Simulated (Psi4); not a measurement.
Run report: C$_{2}$H$_{3}$F$_{3}$, single-point calculation

C$_{2}$H$_{3}$F$_{3}$, SMILES CC(F)(F)F, computed with PBE0/def2-TZVP, RKS (Psi4 1.11).

The geometry comes from this level: PBE0-D4/def2-TZVP.

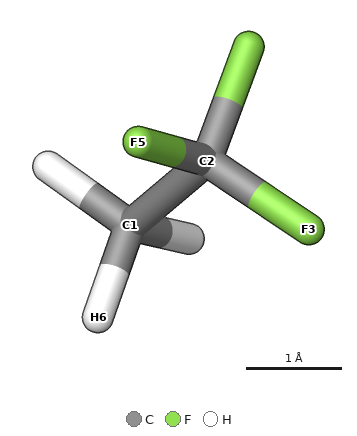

*The input geometry (stick view, seen at a tilt; atoms are numbered from 1 in the order of the input).*

**The input (calc.in)**
```
memory 1600 MB

molecule {
  0 1
  C     -0.615400    -0.141500     0.471500
  C      0.557600     0.109900    -0.423700
  F      1.692800    -0.382000     0.093900
  F      0.395200    -0.458200    -1.627700
  F      0.754200     1.420300    -0.629900
  H     -0.441600     0.335800     1.434900
  H     -0.738000    -1.214600     0.611200
  H     -1.512600     0.273100     0.014000
  symmetry c1
}

set globals {
  basis def2-TZVP
  reference rks
  scf_type df
  guess sapgau
}

energy_value, wavefunction = energy('pbe0', return_wfn=True)
```

Launched with:
```bash
psi4 calc.in calc.out -n 1
```

**What the program printed**
```
Psi4 1.11 release

   => Loading Basis Set <=

    Name: DEF2-TZVP
    Role: ORBITAL
    Keyword: BASIS

         ---------------------------------------------------------
                                   SCF
                              RKS Reference
                        1 Threads,   1525 MiB Core
         ---------------------------------------------------------

  ==> Geometry <==

    Molecular point group: c1
    Full point group: C1

    Geometry (in Angstrom), charge = 0, multiplicity = 1:

       Center              X                  Y                   Z               Mass
    ------------   -----------------  -----------------  -----------------  -----------------
         C           -1.217532670457    -0.260894085997     0.929219907950    12.000000000000
         C           -0.044532670457    -0.009494085997     0.034019907950    12.000000000000
         F            1.090667329543    -0.501394085997     0.551619907950    18.998403162730
         F           -0.206932670457    -0.577594085997    -1.169980092050    18.998403162730
         F            0.152067329543     1.300905914003    -0.172180092050    18.998403162730
         H           -1.043732670457     0.216405914003     1.892619907950     1.007825032230
         H           -1.340132670457    -1.333994085997     1.068919907950     1.007825032230
         H           -2.114732670457     0.153705914003     0.471719907950     1.007825032230

  Running in c1 symmetry.

  Rotational constants: A =      0.18404  B =      0.17390  C =      0.17389 [cm^-1]
  Rotational constants: A =   5517.24744  B =   5213.41965  C =   5213.21671 [MHz]
  Nuclear repulsion =  202.116392987853487

  Charge       = 0
  Multiplicity = 1
  Electrons    = 42
  Nalpha       = 21
  Nbeta        = 21

  ==> Algorithm <==

  SCF Algorithm Type is DF.
  DIIS enabled.
  MOM disabled.
  Fractional occupation disabled.
  Guess Type is SAPGAU.
  Energy threshold   = 1.00e-06
  Density threshold  = 1.00e-06
  Integral threshold = 1.00e-12

  ==> Primary Basis <==

  Basis Set: DEF2-TZVP
    Blend: DEF2-TZVP
    Number of shells: 67
    Number of basis functions: 173
    Number of Cartesian functions: 198
    Spherical Harmonics?: true
    Max angular momentum: 3

  ==> DFT Potential <==

   => LibXC <=

    Version 7.1.2

   => Composite Functional: PBE0 <=

    PBE0 Hyb-GGA Exchange-Correlation Functional

    Deriv               =              1
    GGA                 =           TRUE
    Meta                =          FALSE

    Exchange Hybrid     =           TRUE
    MP2 Hybrid          =          FALSE

   => Exchange Functionals <=

    0.7500   Perdew, Burke & Ernzerhof

   => Exact (HF) Exchange <=

    0.2500               HF

   => Correlation Functionals <=

    1.0000   Perdew, Burke & Ernzerhof

   => LibXC Density Thresholds  <==

    XC_HYB_GGA_XC_PBEH:  1.00E-15

   => Molecular Quadrature <=

    Radial Scheme          =       TREUTLER
    Pruning Scheme         =           NONE
    Nuclear Scheme         =       TREUTLER

    Blocking Scheme        =         OCTREE
    BS radius alpha        =              1
    Pruning alpha          =              1
    Radial Points          =             75
    Spherical Points       =            302
    Total Points           =         173113
    Total Blocks           =           1361
    Max Points             =            256
    Max Functions          =            168
    Weights Tolerance      =       1.00E-15

   => Loading Basis Set <=

    Name: (DEF2-TZVP AUX)
    Role: JKFIT
    Keyword: DF_BASIS_SCF

   => Loading Basis Set <=

    Name: SAP_HELFEM_LARGE
    Role: ORBITAL
    Keyword: SAPGAU_BASIS

  ==> Integral Setup <==

  DFHelper Memory: AOs need 0.103 GiB; user supplied 0.473 GiB.
  SCF_SUBTYPE=INCORE selected. In-core MEM_DF algorithm will be used.
  Using in-core AOs.

  ==> MemDFJK: Density-Fitted J/K Matrices <==

    J tasked:                   Yes
    K tasked:                   Yes
    wK tasked:                   No
    Memory [MiB]:               483
    Algorithm:                 Core
    Schwarz Cutoff:           1E-12
    Mask sparsity (%):       1.2897
    Fitting Condition:        1E-10

   => Auxiliary Basis Set <=

  Basis Set: (DEF2-TZVP AUX)
    Blend: DEF2-UNIVERSAL-JKFIT
    Number of shells: 143
    Number of basis functions: 435
    Number of Cartesian functions: 517
    Spherical Harmonics?: true
    Max angular momentum: 4

  Cached 100.0% of DFT collocation blocks in 0.645 [GiB].

  Minimum eigenvalue in the overlap matrix is 4.9779283295E-04.
  Reciprocal condition number of the overlap matrix is 6.5231185014E-05.
    Using symmetric orthogonalization.

  ==> Pre-Iterations <==

   -------------------------------------------------------
    Irrep   Nso     Nmo     Nalpha   Nbeta   Ndocc  Nsocc
   -------------------------------------------------------
     A        173     173      21      21      21       0
   -------------------------------------------------------
    Total     173     173      21      21      21       0
   -------------------------------------------------------

  ==> Iterations <==

                           Total Energy        Delta E     RMS |[F,P]|

   @DF-RKS iter   1:  -376.76924403589771   -3.76769e+02   7.12166e-03 ADIIS/DIIS
   @DF-RKS iter   2:  -376.72896811914416    4.02759e-02   6.61664e-03 ADIIS/DIIS
   @DF-RKS iter   3:  -377.34781955674316   -6.18851e-01   9.52084e-04 ADIIS/DIIS
   @DF-RKS iter   4:  -377.35381748178264   -5.99793e-03   5.71507e-04 ADIIS/DIIS
   @DF-RKS iter   5:  -377.35635145384430   -2.53397e-03   4.61318e-05 DIIS
   @DF-RKS iter   6:  -377.35637183867931   -2.03848e-05   1.73811e-05 DIIS
   @DF-RKS iter   7:  -377.35637534436705   -3.50569e-06   2.93869e-06 DIIS
   @DF-RKS iter   8:  -377.35637546227298   -1.17906e-07   3.50196e-07 DIIS
  Energy and wave function converged.

  ==> Post-Iterations <==

   Electrons on quadrature grid:
      Ntotal   =   41.9999981415 ; deviation = -1.858e-06

    Orbital Energies [Eh]
    ---------------------

    Doubly Occupied:

       1A    -24.799130     2A    -24.799099     3A    -24.799076
       4A    -10.468547     5A    -10.247401     6A     -1.348596
       7A     -1.257226     8A     -1.257175     9A     -0.817984
      10A     -0.696377    11A     -0.615196    12A     -0.615181
      13A     -0.569665    14A     -0.490372    15A     -0.490371
      16A     -0.464812    17A     -0.464796    18A     -0.427566
      19A     -0.426406    20A     -0.426390    21A     -0.401152

    Virtual:

      22A      0.052183    23A      0.100937    24A      0.100951
      25A      0.131714    26A      0.159942    27A      0.159959
      28A      0.172097    29A      0.224495    30A      0.224503
      31A      0.262845    32A      0.280517    33A      0.280551
      34A      0.313924    35A      0.376449    36A      0.402418
      37A      0.439202    38A      0.439220    39A      0.513575
      40A      0.513588    41A      0.521070    42A      0.546432
      43A      0.591193    44A      0.591203    45A      0.694631
      46A      0.741991    47A      0.741994    48A      0.792028
      49A      0.792056    50A      0.839502    51A      0.839526
      52A      0.842173    53A      0.925408    54A      0.962541
      55A      0.962548    56A      0.984499    57A      1.095436
      58A      1.095484    59A      1.103454    60A      1.147739
      61A      1.147757    62A      1.465668    63A      1.491755
      64A      1.504063    65A      1.572347    66A      1.572357
      67A      1.689482    68A      1.689519    69A      1.697804
      70A      1.832443    71A      1.881187    72A      1.923141
      73A      1.923145    74A      2.021802    75A      2.021824
      76A      2.023826    77A      2.095376    78A      2.095396
      79A      2.131665    80A      2.254561    81A      2.254580
      82A      2.292598    83A      2.340340    84A      2.340501
      85A      2.371542    86A      2.371582    87A      2.521737
      88A      2.521761    89A      2.522073    90A      2.568175
      91A      2.654787    92A      2.654811    93A      2.742130
      94A      2.752322    95A      2.752347    96A      2.879769
      97A      2.941794    98A      2.941799    99A      3.020782
     100A      3.064688   101A      3.064713   102A      3.113590
     103A      3.163206   104A      3.163222   105A      3.197967
     106A      3.200618   107A      3.200624   108A      3.293205
     109A      3.381849   110A      3.381854   111A      3.494023
     112A      3.571237   113A      3.571252   114A      3.814001
     115A      3.816027   116A      3.853551   117A      3.853565
     118A      3.904566   119A      3.904634   120A      3.939695
     121A      3.970929   122A      3.970958   123A      3.993820
     124A      4.023726   125A      4.023729   126A      4.412782
     127A      4.412852   128A      4.450299   129A      4.597136
     130A      5.022008   131A      5.307868   132A      5.307872
     133A      6.815651   134A      6.855701   135A      6.860000
     136A      6.860019   137A      6.864255   138A      6.864303
     139A      6.869479   140A      6.869502   141A      6.879967
     142A      6.974834   143A      7.002145   144A      7.002157
     145A      7.075453   146A      7.075468   147A      7.142584
     148A      7.373139   149A      7.381639   150A      7.381735
     151A      7.509259   152A      7.612666   153A      7.612719
     154A      8.302416   155A      8.302457   156A      8.337165
     157A      8.487251   158A      8.487326   159A      8.516911
     160A      8.702946   161A      8.782590   162A      8.782595
     163A      8.884774   164A      8.949304   165A      9.014365
     166A      9.014459   167A      9.098688   168A      9.098714
     169A     22.379015   170A     22.838068   171A     57.193605
     172A     57.193656   173A     57.288881

    Final Occupation by Irrep:
              A
    DOCC [    21 ]
    NA   [    21 ]
    NB   [    21 ]

  @DF-RKS Final Energy:  -377.35637546227298

   => Energetics <=

    Nuclear Repulsion Energy =            202.1163929878534873
    One-Electron Energy =                -923.9258715803829318
    Two-Electron Energy =                 377.0867106739927976
    DFT Exchange-Correlation Energy =     -32.6336075437363462
    Empirical Dispersion Energy =           0.0000000000000000
    VV10 Nonlocal Energy =                  0.0000000000000000
    Total Energy =                       -377.3563754622729789

Computation Completed

Properties will be evaluated at   0.000000,   0.000000,   0.000000 [a0]

Properties computed using the SCF density matrix

 Multipole Moments:

 ------------------------------------------------------------------------------------
     Multipole            Electronic (a.u.)      Nuclear  (a.u.)        Total (a.u.)
 ------------------------------------------------------------------------------------

 L = 1.  Multiply by 2.5417464519 to convert [e a0] to [Debye]
 Dipole X            :          4.4930107           -5.1944266           -0.7014159
 Dipole Y            :          0.9629026           -1.1129572           -0.1500547
 Dipole Z            :         -3.4289017            3.9643357            0.5354341
 Magnitude           :                                                    0.8950923

 ------------------------------------------------------------------------------------

	total time  =          8 seconds =       0.13 minutes

    Psi4 run time: 0:00:08.62
```

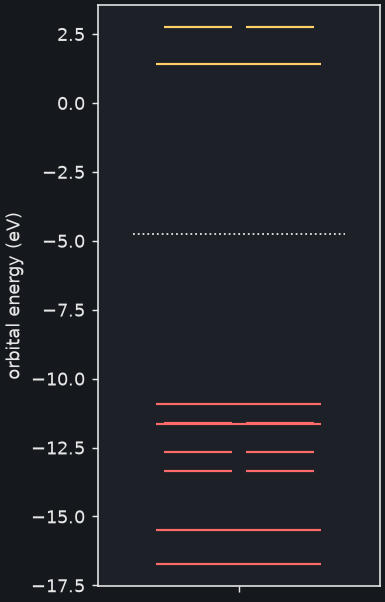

*Orbital energies near the frontier; the dotted line parts filled from empty levels, and levels within 0.02 eV of each other stand side by side.*

Highest filled −10.92 eV, lowest empty 1.42 eV, 12.34 eV apart.

**Summary**

| quantity | value |
| --- | --- |
| outcome | converged |
| total energy | −377.356375 hartree |
| basis functions | 173 |
| HOMO | −10.92 eV |
| LUMO | 1.42 eV |
| dipole moment | 2.28 D |
| hardware | 1 thread of AMD EPYC (Zen 3), 24 GiB of memory available, shared host |
| wall time | 9.9 s |
| peak memory | 0.97 GiB |
